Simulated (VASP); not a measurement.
**SiO2 (Cristobalite): structure and properties in VASP**

What structure does SiO2 (Cristobalite) take at this level, and what are its properties? The steps: full relaxation (PBE), second relaxation, density, ELF and potential (PBE), band structure (PBE), total and projected DOS (PBE), response to an electric field (PBE), volume scan with PBE, fit for PBE and total energy, forces and stress (PBE), changed input. The start is a cell from a database of measured crystal structures.

Main program and level: VASP 6.6.1; PBE; plane waves and PAW (Si, O).

The database entry behind the starting cell lists a temperature of 340 K, so it need not match the best structure at ambient conditions.

## Step 1: Starting point

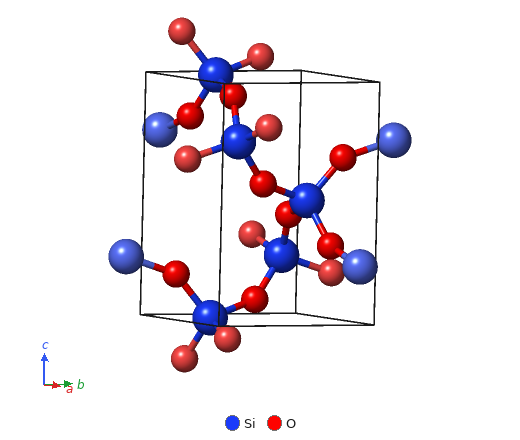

The starting structure, seen slightly off an axis (silicon blue, oxygen red). Some periodic images of atoms are drawn too.

Coordinates:

```cif
data_structure
_symmetry_space_group_name_H-M 'P4_12_12'
_symmetry_Int_Tables_number 92
_cell_length_a 4.9820
_cell_length_b 4.9820
_cell_length_c 6.9630
_cell_angle_alpha 90.000
_cell_angle_beta 90.000
_cell_angle_gamma 90.000
_cell_volume 172.82
loop_
_atom_site_label
_atom_site_type_symbol
_atom_site_symmetry_multiplicity
_atom_site_Wyckoff_symbol
_atom_site_fract_x
_atom_site_fract_y
_atom_site_fract_z
_atom_site_occupancy
Si1 Si 4 a 0.29897 0.29897 0.00000 1
O1 O 8 b 0.23989 0.10347 0.17813 1
```

## Step 2: Full relaxation (PBE)

Properties are meant for the cell that this level of theory prefers, so cell and atoms are relaxed first (ISIF = 3) until forces and stress are small; EDIFFG sets the threshold. PBE, the usual starting point, adds the gradient of the density.

The input, INCAR:

```
SYSTEM = SiO2
PREC = Accurate
ENCUT = 520
EDIFF = 1E-06
NELM = 100
ISMEAR = 0
SIGMA = 0.05
LREAL = .FALSE.
ALGO = Normal
GGA = PE
NBANDS = 44
LORBIT = 11
LWAVE = .FALSE.
LCHARG = .FALSE.
KPAR = 8
IBRION = 2
NSW = 60
ISIF = 3
EDIFFG = -0.01
```

The input, POSCAR:

```
SiO2
1.0
    4.9820000000      0.0000000000      0.0000000000
    0.0000000000      4.9820000000      0.0000000000
    0.0000000000      0.0000000000      6.9630000000
Si O
4 8
Direct
    0.2989700000      0.2989700000      0.0000000000
    0.2010300000      0.7989700000      0.2500000000
    0.7010300000      0.7010300000      0.5000000000
    0.7989700000      0.2010300000      0.7500000000
    0.2398900000      0.1034700000      0.1781300000
    0.3965300000      0.7398900000      0.4281300000
    0.7601100000      0.8965300000      0.6781300000
    0.6034700000      0.2601100000      0.9281300000
    0.7398900000      0.3965300000      0.5718700000
    0.8965300000      0.7601100000      0.3218700000
    0.2601100000      0.6034700000      0.0718700000
    0.1034700000      0.2398900000      0.8218700000
```

The input, KPOINTS:

```
Automatic mesh
0
Gamma
5 5 4
0 0 0
```

The projector-augmented-wave data sets are Si and O (PBE family, release 64).

Launch:

```console
mpirun -np 8 vasp_std
```

The log of the run:

```text
[banner, memory and clock lines left out]
running    8 mpi-ranks, on    1 nodes
 distrk:  each k-point on    1 cores,    8 groups
 distr:  one band on    1 cores,    1 groups

 POSCAR found type information on POSCAR SiO
 POSCAR found :  2 types and      12 ions
|                                                                             |
|           W    W    AA    RRRRR   N    N  II  N    N   GGGG   !!!           |
|           W    W   A  A   R    R  NN   N  II  NN   N  G    G  !!!           |
|           W    W  A    A  R    R  N N  N  II  N N  N  G       !!!           |
|           W WW W  AAAAAA  RRRRR   N  N N  II  N  N N  G  GGG   !            |
|           WW  WW  A    A  R   R   N   NN  II  N   NN  G    G                |
|           W    W  A    A  R    R  N    N  II  N    N   GGGG   !!!           |
|                                                                             |
|     For optimal performance we recommend to set                             |
|       NCORE = 2 up to number-of-cores-per-socket                            |
|     NCORE specifies how many cores store one orbital (NPAR=cpu/NCORE).      |
|     This setting can greatly improve the performance of VASP for DFT.       |
|     The default, NCORE=1 might be grossly inefficient on modern             |
|     multi-core architectures or massively parallel machines. Do your        |
|     Unfortunately you need to use the default for GW and RPA                |
|     calculations (for HF NCORE is supported but not extensively tested      |
|     yet).                                                                   |
|                                                                             |

 LDA part: xc-table for (Slater+PW92), standard interpolation
 POSCAR, INCAR and KPOINTS ok, starting setup
 FFT: planning ... GRIDC
 FFT: planning ... GRID_SOFT
 FFT: planning ... GRID
 WAVECAR not read
 entering main loop
       N       E                     dE             d eps       ncg     rms          rms(c)
DAV:   1     0.410436532855E+03    0.41044E+03   -0.33160E+04  1592   0.133E+03
DAV:   2    -0.763209912250E+02   -0.48676E+03   -0.47113E+03  2032   0.315E+02
DAV:   3    -0.107558034766E+03   -0.31237E+02   -0.31095E+02  1920   0.846E+01
DAV:   4    -0.107972379618E+03   -0.41434E+00   -0.41357E+00  2000   0.107E+01
DAV:   5    -0.107979739506E+03   -0.73599E-02   -0.73548E-02  1932   0.140E+00    0.300E+01
DAV:   6    -0.947976865571E+02    0.13182E+02   -0.49925E+01  1840   0.326E+01    0.142E+01
DAV:   7    -0.947927571509E+02    0.49294E-02   -0.14975E+00  1888   0.508E+00    0.515E+00
DAV:   8    -0.947789330244E+02    0.13824E-01   -0.80761E-02  1928   0.173E+00    0.199E+00
DAV:   9    -0.947902677672E+02   -0.11335E-01   -0.42990E-02  1800   0.120E+00    0.363E-01
DAV:  10    -0.947928609568E+02   -0.25932E-02   -0.41378E-03  1728   0.310E-01    0.111E-01
DAV:  11    -0.947928507720E+02    0.10185E-04   -0.97905E-04  1960   0.164E-01    0.157E-02
DAV:  12    -0.947928639877E+02   -0.13216E-04   -0.27906E-05  1812   0.271E-02    0.153E-02
DAV:  13    -0.947928684172E+02   -0.44295E-05   -0.64971E-06  1656   0.133E-02    0.508E-03
DAV:  14    -0.947928692226E+02   -0.80546E-06   -0.91593E-07  1348   0.553E-03
   1 F= -.94792869E+02 E0= -.94792869E+02  d E =-.947929E+02
 curvature:   0.00 expect dE= 0.000E+00 dE for cont linesearch  0.000E+00
 trial: gam= 0.00000 g(F)=  0.678E-01 g(S)=  0.574E+00 ort = 0.000E+00 (trialstep = 0.100E+01)
 search vector abs. value=  0.642E+00
 bond charge predicted
       N       E                     dE             d eps       ncg     rms          rms(c)
DAV:   1    -0.968999698700E+02   -0.21071E+01   -0.64803E+01  1756   0.455E+01    0.120E+01
DAV:   2    -0.947117005930E+02    0.21883E+01   -0.79366E+00  1896   0.142E+01    0.218E+00
DAV:   3    -0.946738850658E+02    0.37816E-01   -0.32855E-01  1788   0.253E+00    0.140E+00
DAV:   4    -0.946601204068E+02    0.13765E-01   -0.11391E-02  1984   0.554E-01    0.845E-01
DAV:   5    -0.946524959621E+02    0.76244E-02   -0.12719E-02  1860   0.513E-01    0.168E-01
DAV:   6    -0.946525547978E+02   -0.58836E-04   -0.31008E-04  1876   0.904E-02    0.110E-01
DAV:   7    -0.946525616062E+02   -0.68084E-05   -0.10334E-04  1704   0.533E-02    0.680E-03
DAV:   8    -0.946525612635E+02    0.34265E-06   -0.39106E-06  1864   0.104E-02
   2 F= -.94652561E+02 E0= -.94652561E+02  d E =0.140308E+00
[... from here on, the cycles between the ionic steps are left out ...]
   3 F= -.94917091E+02 E0= -.94917091E+02  d E =-.124222E+00
   4 F= -.94917112E+02 E0= -.94917112E+02  d E =-.124243E+00
   5 F= -.94909266E+02 E0= -.94909266E+02  d E =0.784665E-02
   6 F= -.94918948E+02 E0= -.94918948E+02  d E =-.183579E-02
   7 F= -.94919494E+02 E0= -.94919494E+02  d E =-.545489E-03
   8 F= -.94920238E+02 E0= -.94920238E+02  d E =-.128996E-02
   9 F= -.94920593E+02 E0= -.94920593E+02  d E =-.355210E-03
  10 F= -.94920765E+02 E0= -.94920765E+02  d E =-.526918E-03
  11 F= -.94920777E+02 E0= -.94920777E+02  d E =-.538780E-03
  12 F= -.94921169E+02 E0= -.94921169E+02  d E =-.391760E-03
  13 F= -.94922013E+02 E0= -.94922013E+02  d E =-.123593E-02
  14 F= -.94922199E+02 E0= -.94922199E+02  d E =-.142248E-02
  15 F= -.94922364E+02 E0= -.94922364E+02  d E =-.158702E-02
  16 F= -.94922504E+02 E0= -.94922504E+02  d E =-.140473E-03
  17 F= -.94922893E+02 E0= -.94922893E+02  d E =-.528983E-03
  18 F= -.94923532E+02 E0= -.94923532E+02  d E =-.116834E-02
  19 F= -.94924257E+02 E0= -.94924257E+02  d E =-.189334E-02
  20 F= -.94924347E+02 E0= -.94924347E+02  d E =-.198273E-02
  21 F= -.94924496E+02 E0= -.94924496E+02  d E =-.149201E-03
  22 F= -.94924917E+02 E0= -.94924917E+02  d E =-.570274E-03
  23 F= -.94925639E+02 E0= -.94925639E+02  d E =-.129288E-02
  24 F= -.94926572E+02 E0= -.94926572E+02  d E =-.222572E-02
  25 F= -.94926412E+02 E0= -.94926412E+02  d E =-.206526E-02
  26 F= -.94926844E+02 E0= -.94926844E+02  d E =-.249717E-02
  27 F= -.94927155E+02 E0= -.94927155E+02  d E =-.310871E-03
  28 F= -.94927380E+02 E0= -.94927380E+02  d E =-.536130E-03
  29 F= -.94927380E+02 E0= -.94927380E+02  d E =-.536467E-03
  30 F= -.94927455E+02 E0= -.94927455E+02  d E =-.611107E-03
  31 F= -.94927534E+02 E0= -.94927534E+02  d E =-.794759E-04
  32 F= -.94927625E+02 E0= -.94927625E+02  d E =-.170029E-03
  33 F= -.94927715E+02 E0= -.94927715E+02  d E =-.901094E-04
 ZBRENT: can't locate minimum, use default step
 trial-energy change:   -0.000090  1 .order   -0.000092   -0.000099   -0.000085
 step:   1.0891(harm=  1.9820)  dis= 0.00240  next Energy=   -94.927986 (dE=-0.361E-03)
 bond charge predicted
       N       E                     dE             d eps       ncg     rms          rms(c)
DAV:   1    -0.949281567033E+02   -0.44148E-03   -0.19828E-01  1584   0.240E+00    0.173E-01
DAV:   2    -0.949279956187E+02    0.16108E-03   -0.45569E-03  1940   0.345E-01    0.600E-02
DAV:   3    -0.949279298373E+02    0.65781E-04   -0.14991E-04  1872   0.676E-02    0.265E-02
DAV:   4    -0.949279143497E+02    0.15488E-04   -0.39219E-05  1924   0.360E-02    0.787E-03
DAV:   5    -0.949279132705E+02    0.10793E-05   -0.59725E-06  1792   0.130E-02    0.435E-03
DAV:   6    -0.949279131375E+02    0.13301E-06   -0.21342E-07   976   0.255E-03
  34 F= -.94927913E+02 E0= -.94927913E+02  d E =-.288263E-03
 curvature:  -2.49 expect dE=-0.231E-03 dE for cont linesearch -0.550E-04
 trial: gam=-0.14001 g(F)=  0.347E-04 g(S)=  0.583E-04 ort = 0.167E-03 (trialstep = 0.436E+00)
 search vector abs. value=  0.709E-04
 reached required accuracy - stopping structural energy minimisation
```

Wall time 6.3 min (8 MPI ranks of AMD EPYC 7R43, shared host); peak memory 2.9 GiB; 50 min of CPU time.

Lines that name or quote the potential files are left out of all logs, and their timing lines are given in words.

From OUTCAR (step 2):

```text
ion  position               nearest neighbor table
   1  0.299  0.299  0.000-   5 1.60  12 1.60  11 1.61   8 1.61   2 3.08   4 3.08   2 3.08   4 3.08

  LATTYP: Found a simple tetragonal cell.
 ALAT       =     4.9820000000
 C/A-ratio  =     1.3976314733

 Subroutine GETGRP returns: Found  8 space group operations
 (whereof  2 operations were pure point group operations)

The static configuration has the point symmetry C_2 .
 The point group associated with its full space group is D_4 .

 Found     18 irreducible k-points:

   k-points           NKPTS =     18   k-points in BZ     NKDIM =     18   number of bands    NBANDS=     44

   dimension x,y,z NGX =    40 NGY =   40 NGZ =   54
   dimension x,y,z NGXF=    80 NGYF=   80 NGZF=  108

   ENCUT  =  520.0 eV  38.22 Ry    6.18 a.u.   9.26  9.26 12.95*2*pi/ulx,y,z

   NELECT =      64.0000    total number of electrons

 k-points in reciprocal lattice and weights: Automatic mesh
   0.00000000  0.00000000  0.00000000       0.010
   0.20000000  0.00000000  0.00000000       0.040
   0.40000000  0.00000000  0.00000000       0.040
   0.20000000  0.20000000  0.00000000       0.040
   0.40000000  0.20000000  0.00000000       0.080
   0.40000000  0.40000000  0.00000000       0.040
   0.00000000  0.00000000  0.25000000       0.020
   0.20000000  0.00000000  0.25000000       0.080
   0.40000000  0.00000000  0.25000000       0.080
[...]
0.40000000  0.20000000  0.50000000       0.080
   0.40000000  0.40000000  0.50000000       0.040

 average (electrostatic) potential at core
       1 -88.1328       2 -88.1328       3 -88.1328       4 -88.1328       5 -73.9224
       6 -73.9224       7 -73.9224       8 -73.9224       9 -73.9224      10 -73.9224
      11 -73.9224      12 -73.9224

 E-fermi :  -0.0399

 k-point     1 :       0.0000    0.0000    0.0000
  band No.  band energies     occupation
    ...
     28      -1.4370      2.00000
     29      -0.9637      2.00000
     30      -0.5424      2.00000
     31      -0.5424      2.00000
     32      -0.2956      2.00000
     33       5.2118      0.00000
     34       8.3593      0.00000
     35       8.3593      0.00000
     36       8.5780      0.00000
     37       8.5780      0.00000
    ...

 k-point     2 :       0.2000    0.0000    0.0000
  band No.  band energies     occupation
    ...
     28      -1.4398      2.00000
     29      -1.0098      2.00000
     30      -0.6846      2.00000
     31      -0.5791      2.00000
     32      -0.4166      2.00000
     33       5.6117      0.00000
     34       8.4539      0.00000
     35       8.4683      0.00000
     36       8.5811      0.00000
     37       8.6884      0.00000
    ...

 k-point     3 :       0.4000    0.0000    0.0000
  band No.  band energies     occupation
    ...
     28      -1.1145      2.00000
     29      -1.0835      2.00000
     30      -0.8503      2.00000
     31      -0.7132      2.00000
     32      -0.6822      2.00000
     33       6.5849      0.00000
     34       7.7876      0.00000
     35       8.7114      0.00000
     36       8.8288      0.00000
     37       8.9749      0.00000
    ...

  Total        0.0274721      0.0274721      0.1139650      0.0000000      0.0000000     -0.0000000
  in kB        0.2397038      0.2397038      0.9943855      0.0000000      0.0000000     -0.0000000
  external PRESSURE =       0.4912644 kB  Pullay stress =       0.0000000 kB

  energy-cutoff  :      520.00
  volume of cell :      183.62
      direct lattice vectors                 reciprocal lattice vectors
     5.087275464 -0.000000000  0.000000000     0.196568872 -0.000000000 -0.000000000
     0.000000000  5.087275464  0.000000000     0.000000000  0.196568872 -0.000000000
     0.000000000  0.000000000  7.095071006    -0.000000000  0.000000000  0.140942916

 POSITION                                       TOTAL-FORCE (eV/Angst)
 -----------------------------------------------------------------------------------
      1.49528      1.49528      0.00000         0.000977      0.000977      0.000000
      1.04835      4.03892      1.77377        -0.000977      0.000977     -0.000000
      3.59199      3.59199      3.54754        -0.000977     -0.000977     -0.000000
      4.03892      1.04835      5.32130         0.000977     -0.000977      0.000000
      1.22849      0.47363      1.23477        -0.009266      0.001053     -0.001403
      2.07001      3.77213      3.00854        -0.001053     -0.009266     -0.001403
      3.85878      4.61365      4.78231         0.009266     -0.001053     -0.001403
      3.01726      1.31515      6.55608         0.001053      0.009266     -0.001403
      3.77213      2.07001      4.08653        -0.009266     -0.001053      0.001403
      4.61365      3.85878      2.31276        -0.001053      0.009266      0.001403
      1.31515      3.01726      0.53899         0.009266      0.001053      0.001403
      0.47363      1.22849      5.86030         0.001053     -0.009266      0.001403
 -----------------------------------------------------------------------------------
    total drift:                                0.000000     -0.000000     -0.000000

  FREE ENERGIE OF THE ION-ELECTRON SYSTEM (eV)
  ---------------------------------------------------
  free  energy   TOTEN  =       -94.9279131375 eV

  energy  without entropy=      -94.9279131375  energy(sigma->0) =      -94.92791314

 reached required accuracy - stopping structural energy minimisation

 total charge
# of ion       s       p       d       tot
------------------------------------------
    1        0.636   0.978   0.000   1.614
    2        0.636   0.978   0.000   1.614
    3        0.636   0.978   0.000   1.614
    4        0.636   0.978   0.000   1.614
    5        1.548   3.692   0.000   5.240
    6        1.548   3.692   0.000   5.240
    7        1.548   3.692   0.000   5.240
    8        1.548   3.692   0.000   5.240
    9        1.548   3.692   0.000   5.240
   10        1.548   3.692   0.000   5.240
   11        1.548   3.692   0.000   5.240
   12        1.548   3.692   0.000   5.240
--------------------------------------------------
tot         14.928  33.450   0.000  48.378

[... 3 further parts left out ...]
```

CONTCAR:

```
SiO2
   1.00000000000000
     5.0872754643738771   -0.0000000000000000    0.0000000000000000
     0.0000000000000000    5.0872754643738771    0.0000000000000000
     0.0000000000000000    0.0000000000000000    7.0950710063745062
  Si              O
     4     8
Direct
     0.2939262698968056    0.2939262698968056    0.0000000000000000
     0.2060737301031943    0.7939262698968058    0.2500000000000000
     0.7060737301031942    0.7060737301031942    0.5000000000000000
     0.7939262698968058    0.2060737301031943    0.7500000000000000
     0.2414832674977652    0.0931000942805582    0.1740326250019383
     0.4068999057194418    0.7414832674977649    0.4240326250019382
     0.7585167325022351    0.9068999057194420    0.6740326250019382
     0.5931000942805580    0.2585167325022347    0.9240326250019382
     0.7414832674977649    0.4068999057194418    0.5759673749980618
     0.9068999057194420    0.7585167325022351    0.3259673749980618
     0.2585167325022347    0.5931000942805580    0.0759673749980618
     0.0931000942805582    0.2414832674977652    0.8259673749980618
```

The gap is read on the k-mesh alone, so it is an upper bound where the band edges lie off the mesh. The run keeps the 8 symmetry operations of its start, so it cannot find a distortion of lower symmetry.

(Part 1 of 7 ends here.)

[Lines on the potential files, build, host, timing and source positions are cut from VASP's logs without a mark.]

[Logs are printed without paths, hosts, clocks, repeated set-up lines and the standing remarks that a program may print on its own settings, such as how far it seeks lower states.]

[Hosts, paths, dates, database ids (printed as entryN), source tags and the programs' standing remarks are cut or masked in the printed files.]

[A measured line is paired with the nearest computed mode of its activity, which favours agreement.]

[In band tables of VASP the shares of atoms and orbitals are scaled to a sum of 1 inside the atoms' spheres.]
